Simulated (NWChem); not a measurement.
Single-point calculation, with input and output: GeZnH$_{4}$F$_{2}$

System: GeZnH$_{4}$F$_{2}$.
Method: SVWN5/STO-3G, RKS (NWChem 7.3.0).

The run did not end well.

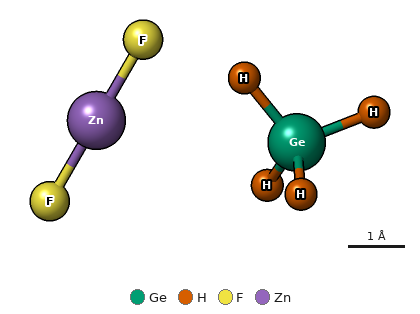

The structure (ball-and-stick view, seen at a tilt). Sticks mark near contacts.

**What the run reported**

- outcome: not converged
- hardware: 1 thread of Intel Xeon (Emerald Rapids), 16 GiB of memory available, shared host
- wall time: 37 s
- peak memory: 0.12 GiB

**What went wrong**

The run did not converge. Its last values are not results. Notes on the run: dft energy failed.

**The input**
```
start work
title "F2GeH4Zn"
memory total 2200 mb

geometry units angstroms noautosym nocenter noautoz
   Ge       0.000100       0.000080      -0.000020
   H        1.148100      -0.756320       0.680580
   H       -1.238800      -0.030020       0.904180
   H       -0.329200      -0.669120      -1.340620
   H        0.419800       1.455380      -0.244120
   F       -3.457180      -0.703250       0.148080
   Zn      -3.210050      -2.192390      -0.700280
   F       -2.963430      -3.681390      -1.549090
end

basis "ao basis" spherical bse
   Ge library STO-3G
   H library STO-3G
   F library STO-3G
   Zn library STO-3G
end

dft
   xc slater vwn_5
   mult 1
   grid fine
   convergence energy 1e-08
   maxiter 100
   mulliken
   print low
end

task dft energy
```

Command:
```bash
nwchem work.nw > work.out
```

**What the program printed**
```
Northwest Computational Chemistry Package (NWChem) 7.3.0
             --------------------------------------------------------

           Job information
           ---------------

    nwchem branch   = 7.3.0
    use scalapack   = T
    input           = work.nw
    prefix          = work.
    data base       = ./work.db
    status          = startup
    nproc           =        1

           Memory information
           ------------------

    heap     =     72089598 doubles =      550.0 Mbytes
    stack    =     72089595 doubles =      550.0 Mbytes
    global   =    144179200 doubles =     1100.0 Mbytes (distinct from heap & stack)
    total    =    288358393 doubles =     2200.0 Mbytes
    verify   = yes
    hardfail = no

           Directory information
           ---------------------

  0 permanent = .
  0 scratch   = .

                                NWChem Input Module
                                -------------------

                                     F2GeH4Zn
                                     --------

 Scaling coordinates for geometry "geometry" by  1.889725989
 (inverse scale =  0.529177249)

                             Geometry "geometry" -> ""
                             -------------------------

 Output coordinates in angstroms (scale by  1.889725989 to convert to a.u.)

  No.       Tag          Charge          X              Y              Z
 ---- ---------------- ---------- -------------- -------------- --------------
    1 Ge                  32.0000     0.00010000     0.00008000    -0.00002000
    2 H                    1.0000     1.14810000    -0.75632000     0.68058000
    3 H                    1.0000    -1.23880000    -0.03002000     0.90418000
    4 H                    1.0000    -0.32920000    -0.66912000    -1.34062000
    5 H                    1.0000     0.41980000     1.45538000    -0.24412000
    6 F                    9.0000    -3.45718000    -0.70325000     0.14808000
    7 Zn                  30.0000    -3.21005000    -2.19239000    -0.70028000
    8 F                    9.0000    -2.96343000    -3.68139000    -1.54909000

      Atomic Mass
      -----------

      Ge                73.921900
      H                  1.007825
      F                 18.998400
      Zn                63.929100

 Effective nuclear repulsion energy (a.u.)     450.4009845755

            Nuclear Dipole moment (a.u.)
            ----------------------------
        X                 Y               Z
 ---------------- ---------------- ----------------
  -291.1763313545  -198.8577177097   -63.5290161539

            XYZ format geometry
            -------------------
     8
 geometry
 Ge                    0.00010000     0.00008000    -0.00002000
 H                     1.14810000    -0.75632000     0.68058000
 H                    -1.23880000    -0.03002000     0.90418000
 H                    -0.32920000    -0.66912000    -1.34062000
 H                     0.41980000     1.45538000    -0.24412000
 F                    -3.45718000    -0.70325000     0.14808000
 Zn                   -3.21005000    -2.19239000    -0.70028000
 F                    -2.96343000    -3.68139000    -1.54909000

 ==============================================================================
                                internuclear distances
 ------------------------------------------------------------------------------
       center one      |      center two      | atomic units |  angstroms
 ------------------------------------------------------------------------------
    2 H                |   1 Ge               |     2.89890  |     1.53403
    3 H                |   1 Ge               |     2.89896  |     1.53407
    4 H                |   1 Ge               |     2.89904  |     1.53410
    5 H                |   1 Ge               |     2.89913  |     1.53415
    7 Zn               |   6 F                |     3.27219  |     1.73157
    8 F                |   7 Zn               |     3.27224  |     1.73159
 ------------------------------------------------------------------------------
                         number of included internuclear distances:          6
 ==============================================================================

 ==============================================================================
                                 internuclear angles
 ------------------------------------------------------------------------------
        center 1       |       center 2       |       center 3       |  degrees
 ------------------------------------------------------------------------------
    2 H                |   1 Ge               |   3 H                |   109.46
    2 H                |   1 Ge               |   4 H                |   109.47
    2 H                |   1 Ge               |   5 H                |   109.49
    3 H                |   1 Ge               |   4 H                |   109.46
    3 H                |   1 Ge               |   5 H                |   109.47
    4 H                |   1 Ge               |   5 H                |   109.48
    6 F                |   7 Zn               |   8 F                |   179.98
 ------------------------------------------------------------------------------
                            number of included internuclear angles:          7
 ==============================================================================

                      Basis "ao basis" -> "" (spherical)
                      -----
  [basis functions not shown]

 Summary of "ao basis" -> "" (spherical)
 ------------------------------------------------------------------------------
       Tag                 Description            Shells   Functions and Types
 ---------------- ------------------------------  ------  ---------------------
 Ge                          STO-3G                  8       18   4s3p1d
 H                           STO-3G                  1        1   1s
 F                           STO-3G                  3        5   2s1p
 Zn                          STO-3G                  8       18   4s3p1d

                                 NWChem DFT Module
                                 -----------------

                                     F2GeH4Zn

  Caching 1-el integrals
   Time after variat. SCF:      0.2

     ---------------------------------------------
      Total Density - Mulliken Population Analysis
     ---------------------------------------------

    Atom       Charge   Shell Charges
 -----------   ------   -------------------------------------------------------
    1 Ge  32    33.76   2.00  2.00  6.00  2.00  5.96  2.00  3.82  9.98
    2 H    1     1.94   1.94
    3 H    1     1.61   1.61
    4 H    1     1.70   1.70
    5 H    1     1.52   1.52
    6 F    9     9.88   2.00  1.98  5.90
    7 Zn  30    23.71   2.00  2.00  6.00  2.00  5.92  1.97  3.75  0.07
    8 F    9     9.89   2.00  1.98  5.91
   Time prior to 1st pass:      0.2

           Memory utilization after 1st SCF pass:
           Heap Space remaining (MW):       35.68            35681302
          Stack Space remaining (MW):       72.09            72089124

   convergence    iter        energy       DeltaE   RMS-Dens  Diis-err    time
 ---------------- ----- ----------------- --------- --------- ---------  ------
 d= 0,ls=0.0,diis     1  -3968.3077501436 -4.42D+03  2.19D-01  5.51D+01     0.7
 d= 0,ls=0.0,diis     2  -3934.4903859116  3.38D+01  2.33D-01  9.50D+01     1.1
 d= 0,ls=0.0,diis     3  -3980.4297986850 -4.59D+01  2.04D-01  2.26D+01     1.4
 d= 0,ls=0.0,diis     4  -3987.7806742199 -7.35D+00  2.68D-01  2.02D+01     1.7
 d= 0,ls=0.0,diis     5  -3953.4418499896  3.43D+01  2.39D-01  4.62D+01     2.1
 d= 0,ls=0.0,diis     6  -4001.9162533558 -4.85D+01  1.07D-01  3.41D+00     2.4
 d= 0,ls=0.5,diis     7  -3996.0749816246  5.84D+00  2.39D-03  1.10D+01     2.7
 d= 0,ls=0.5,diis     8  -3996.2067782931 -1.32D-01  2.90D-03  1.17D+01     3.0
 d= 0,ls=0.5,diis     9  -3996.3774215312 -1.71D-01  5.59D-04  1.28D+01     3.4
  Resetting Diis
 d= 0,ls=0.5,diis    10  -3996.3553407671  2.21D-02  9.74D-04  1.28D+01     3.7
 d= 0,ls=0.5,diis    11  -3996.2943170615  6.10D-02  1.07D-01  1.25D+01     4.1
 d= 0,ls=0.5,diis    12  -3995.6953480154  5.99D-01  6.72D-02  1.95D+01     4.4
 d= 0,ls=0.5,diis    13  -4000.2567855948 -4.56D+00  3.62D-02  1.50D+01     4.8
 d= 0,ls=0.5,diis    14  -4001.9370171786 -1.68D+00  1.87D-02  2.78D+00     5.1
 d= 0,ls=0.5,diis    15  -4002.4034319048 -4.66D-01  7.23D-03  2.24D+00     5.5
 d= 0,ls=0.5,diis    16  -4002.2745947471  1.29D-01  3.42D-03  3.19D+00     5.8
 d= 0,ls=0.5,diis    17  -4002.3063945534 -3.18D-02  4.79D-03  3.34D+00     6.2
 d= 0,ls=0.5,diis    18  -4002.4408970432 -1.35D-01  2.15D-03  3.06D+00     6.5
 d= 0,ls=0.5,diis    19  -4002.4564017290 -1.55D-02  5.71D-03  2.97D+00     6.9
 d= 0,ls=0.5,diis    20  -4002.3129245685  1.43D-01  3.61D-03  3.18D+00     7.2
 d= 0,ls=0.5,diis    21  -4002.2388485179  7.41D-02  3.56D-02  3.09D+00     7.6
 d= 0,ls=0.5,diis    22  -4003.0335152684 -7.95D-01  1.09D-02  1.36D-01     8.0
 d= 0,ls=0.5,diis    23  -4003.0663335781 -3.28D-02  3.59D-03  6.45D-02     8.3
 d= 0,ls=0.5,diis    24  -4003.0677184549 -1.38D-03  2.66D-03  5.72D-02     8.7
 d= 0,ls=0.5,diis    25  -4003.0752830099 -7.56D-03  7.23D-04  4.11D-03     9.0
 d= 0,ls=0.5,diis    26  -4003.0759407335 -6.58D-04  2.90D-04  5.68D-04     9.4
 d= 0,ls=0.5,diis    27  -4003.0760014202 -6.07D-05  1.86D-04  4.15D-04     9.7
 d= 0,ls=0.5,diis    28  -4003.0760544501 -5.30D-05  1.37D-04  1.48D-04    10.1
 d= 0,ls=0.5,diis    29  -4003.0760737755 -1.93D-05  1.33D-04  8.10D-05    10.4
 d= 0,ls=0.5,diis    30  -4003.0760857986 -1.20D-05  1.51D-04  5.48D-05    10.8
 d= 0,ls=0.5,diis    31  -4003.0760985618 -1.28D-05  1.77D-04  3.50D-05    11.1
 d= 0,ls=0.5,diis    32  -4003.0761131540 -1.46D-05  2.16D-04  2.80D-05    11.5
 d= 0,ls=0.5,diis    33  -4003.0761321929 -1.90D-05  2.61D-04  3.34D-05    11.8
 d= 0,ls=0.5,diis    34  -4003.0761604484 -2.83D-05  3.18D-04  3.82D-05    12.2
 d= 0,ls=0.5,diis    35  -4003.0762011504 -4.07D-05  3.87D-04  5.28D-05    12.5
 d= 0,ls=0.5,diis    36  -4003.0762611320 -6.00D-05  4.77D-04  7.64D-05    12.9
 d= 0,ls=0.5,diis    37  -4003.0763494739 -8.83D-05  5.83D-04  1.20D-04    13.3
 d= 0,ls=0.5,diis    38  -4003.0764795147 -1.30D-04  7.15D-04  1.89D-04    13.6
 d= 0,ls=0.5,diis    39  -4003.0766694976 -1.90D-04  8.73D-04  3.12D-04    14.0
 d= 0,ls=0.5,diis    40  -4003.0769453392 -2.76D-04  1.06D-03  5.11D-04    14.3
 d= 0,ls=0.5,diis    41  -4003.0773386497 -3.93D-04  1.27D-03  8.49D-04    14.7
 d= 0,ls=0.5,diis    42  -4003.0778878003 -5.49D-04  1.54D-03  1.35D-03    15.0
 d= 0,ls=0.5,diis    43  -4003.0786137869 -7.26D-04  1.87D-03  2.34D-03    15.4
 d= 0,ls=0.5,diis    44  -4003.0795016189 -8.88D-04  2.26D-03  4.37D-03    15.7
 d= 0,ls=0.5,diis    45  -4003.0804209827 -9.19D-04  2.72D-03  8.59D-03    16.1
 d= 0,ls=0.5,diis    46  -4003.0809507007 -5.30D-04  3.25D-03  1.78D-02    16.4
 d= 0,ls=0.5,diis    47  -4003.0800332103  9.17D-04  3.90D-03  3.84D-02    16.8
 d= 0,ls=0.5,diis    48  -4003.0752431703  4.79D-03  4.60D-03  8.61D-02    17.2
 d= 0,ls=0.5,diis    49  -4003.0619481850  1.33D-02  5.33D-03  1.94D-01    17.5
 d= 0,ls=0.5,diis    50  -4003.0317717929  3.02D-02  6.23D-03  4.29D-01    17.9
 d= 0,ls=0.5,diis    51  -4002.9686502926  6.31D-02  6.94D-03  9.42D-01    18.2
 d= 0,ls=0.5,diis    52  -4002.8543546551  1.14D-01  7.53D-03  1.93D+00    18.6
 d= 0,ls=0.5,diis    53  -4002.6672987076  1.87D-01  7.93D-03  3.64D+00    18.9
 d= 0,ls=0.5,diis    54  -4002.3905786006  2.77D-01  8.26D-03  6.23D+00    19.3
 d= 0,ls=0.5,diis    55  -4002.0096585126  3.81D-01  8.07D-03  9.75D+00    19.6
 d= 0,ls=0.5,diis    56  -4001.5523476208  4.57D-01  7.74D-03  1.37D+01    20.0
 d= 0,ls=0.5,diis    57  -4001.0446108795  5.08D-01  7.45D-03  1.75D+01    20.3
 d= 0,ls=0.5,diis    58  -4000.5063505489  5.38D-01  7.12D-03  2.06D+01    20.7
 d= 0,ls=0.5,diis    59  -3999.9687418024  5.38D-01  6.13D-03  2.27D+01    21.1
 d= 0,ls=0.5,diis    60  -3999.5118050826  4.57D-01  5.51D-03  2.36D+01    21.4
 d= 0,ls=0.5,diis    61  -3999.1123783286  3.99D-01  4.98D-03  2.35D+01    21.8
 d= 0,ls=0.5,diis    62  -3998.7843511273  3.28D-01  4.40D-03  2.29D+01    22.1
 d= 0,ls=0.5,diis    63  -3998.5480979772  2.36D-01  3.63D-03  2.19D+01    22.5
 d= 0,ls=0.5,diis    64  -3998.4278327489  1.20D-01  3.03D-03  2.09D+01    22.8
 d= 0,ls=0.5,diis    65  -3998.3798653267  4.80D-02  2.97D-03  1.99D+01    23.2
 d= 0,ls=0.5,diis    66  -3998.4558195561 -7.60D-02  3.43D-03  1.90D+01    23.5
 d= 0,ls=0.5,diis    67  -3998.6613147732 -2.05D-01  6.79D-03  1.81D+01    23.9
 d= 0,ls=0.5,diis    68  -3999.0329514261 -3.72D-01  9.89D-03  1.86D+01    24.2
 d= 0,ls=0.5,diis    69  -3999.3823887714 -3.49D-01  1.05D-02  2.04D+01    24.6
 d= 0,ls=0.5,diis    70  -3999.0078458787  3.75D-01  1.34D-02  2.36D+01    25.0
 d= 0,ls=0.5,diis    71  -3999.0397633407 -3.19D-02  6.17D-02  2.50D+01    25.3
 d= 0,ls=0.5,diis    72  -4002.9707627163 -3.93D+00  1.63D-02  6.77D-01    25.7
 d= 0,ls=0.5,diis    73  -4003.0654010841 -9.46D-02  6.80D-03  1.25D-01    26.0
 d= 0,ls=0.5,diis    74  -4003.0479405917  1.75D-02  6.13D-03  3.15D-01    26.4
 d= 0,ls=0.5,diis    75  -4002.9958874793  5.21D-02  4.15D-03  6.85D-01    26.7
 d= 0,ls=0.5,diis    76  -4002.9712667078  2.46D-02  2.71D-03  7.96D-01    27.1
 d= 0,ls=0.5,diis    77  -4002.9748040262 -3.54D-03  2.25D-03  7.39D-01    27.4
 d= 0,ls=0.5,diis    78  -4002.9865018287 -1.17D-02  2.15D-03  6.39D-01    27.8
 d= 0,ls=0.5,diis    79  -4003.0099341397 -2.34D-02  1.91D-03  4.71D-01    28.1
 d= 0,ls=0.5,diis    80  -4003.0297714145 -1.98D-02  1.52D-03  3.42D-01    28.5
 d= 0,ls=0.5,diis    81  -4003.0429833864 -1.32D-02  2.61D-03  2.60D-01    28.9
 d= 0,ls=0.5,diis    82  -4003.0633887368 -2.04D-02  2.38D-03  1.33D-01    29.2
 d= 0,ls=0.5,diis    83  -4003.0759637000 -1.26D-02  1.65D-03  6.02D-02    29.6
 d= 0,ls=0.5,diis    84  -4003.0817388205 -5.78D-03  1.98D-03  2.98D-02    29.9
 d= 0,ls=0.5,diis    85  -4003.0860792632 -4.34D-03  1.00D-03  9.07D-03    30.3
 d= 0,ls=0.5,diis    86  -4003.0872577374 -1.18D-03  9.09D-04  5.30D-03    30.6
 d= 0,ls=0.5,diis    87  -4003.0880889930 -8.31D-04  4.58D-04  2.79D-03    31.0
 d= 0,ls=0.5,diis    88  -4003.0880350752  5.39D-05  4.11D-04  4.61D-03    31.3
 d= 0,ls=0.5,diis    89  -4003.0880711331 -3.61D-05  3.39D-04  5.36D-03    31.7
 d= 0,ls=0.5,diis    90  -4003.0877570165  3.14D-04  2.94D-04  8.07D-03    32.0
 d= 0,ls=0.5,diis    91  -4003.0873866604  3.70D-04  2.25D-04  1.07D-02    32.4
 d= 0,ls=0.5,diis    92  -4003.0870303606  3.56D-04  4.28D-04  1.31D-02    32.7
 d= 0,ls=0.5,diis    93  -4003.0860409005  9.89D-04  1.16D-04  1.97D-02    33.1
 d= 0,ls=0.5,diis    94  -4003.0859506043  9.03D-05  4.52D-04  1.99D-02    33.4
 d= 0,ls=0.5,diis    95  -4003.0847598266  1.19D-03  5.43D-04  2.77D-02    33.8
 d= 0,ls=0.5,diis    96  -4003.0832224815  1.54D-03  2.91D-04  3.71D-02    34.1
 d= 0,ls=0.5,diis    97  -4003.0842030117 -9.81D-04  1.47D-04  2.95D-02    34.5
 d= 0,ls=0.5,diis    98  -4003.0838436027  3.59D-04  5.63D-04  3.20D-02    34.8
 d= 0,ls=0.5,diis    99  -4003.0854090645 -1.57D-03  7.58D-04  2.19D-02    35.2
 d= 0,ls=0.5,diis   100  -4003.0870071476 -1.60D-03  5.68D-04  1.27D-02    35.5

      Calculation failed to converge
      ------------------------------

         Total DFT energy =    -4003.087895430695
      One electron energy =    -6512.371757274444
           Coulomb energy =     2224.433289534401
    Exchange-Corr. energy =     -165.550412266116
 Nuclear repulsion energy =      450.400984575463

 Numeric. integr. density =       84.000035836068

     Total iterative time =     35.7s

     ---------------------------------------------
      Total Density - Mulliken Population Analysis
     ---------------------------------------------

    Atom       Charge   Shell Charges
 -----------   ------   -------------------------------------------------------
    1 Ge  32    31.88   2.00  2.00  6.00  2.00  5.93  1.35  2.84  9.76
    2 H    1     1.03   1.03
    3 H    1     1.03   1.03
    4 H    1     1.03   1.03
    5 H    1     1.03   1.03
    6 F    9     9.10   2.00  1.96  5.14
    7 Zn  30    29.80   2.00  2.00  6.00  2.00  5.90  1.71  1.63  8.57
    8 F    9     9.10   2.00  1.96  5.14

     -------------------------------------------
      Total Density - Lowdin Population Analysis
     -------------------------------------------

    Atom       Charge   Shell Charges
 -----------   ------   -------------------------------------------------------
    1 Ge  32    31.79   2.00  2.00  6.00  2.00  5.90  1.21  2.92  9.77
    2 H    1     1.05   1.05
    3 H    1     1.05   1.05
    4 H    1     1.06   1.06
    5 H    1     1.05   1.05
    6 F    9     9.04   2.00  1.90  5.14
    7 Zn  30    29.92   2.00  2.00  5.99  1.99  5.84  1.71  1.80  8.57
    8 F    9     9.04   2.00  1.90  5.14
 ------------------------------------------------------------------------
 dft energy failed                                                                                  0
 ------------------------------------------------------------------------
 ------------------------------------------------------------------------
  current input line :
    33: task dft energy
 ------------------------------------------------------------------------
 ------------------------------------------------------------------------
 This type of error is most commonly associated with calculations not reaching convergence criteria
 ------------------------------------------------------------------------

0:dft energy failed:Received an Error in Communication
  Errorcode: -1
```
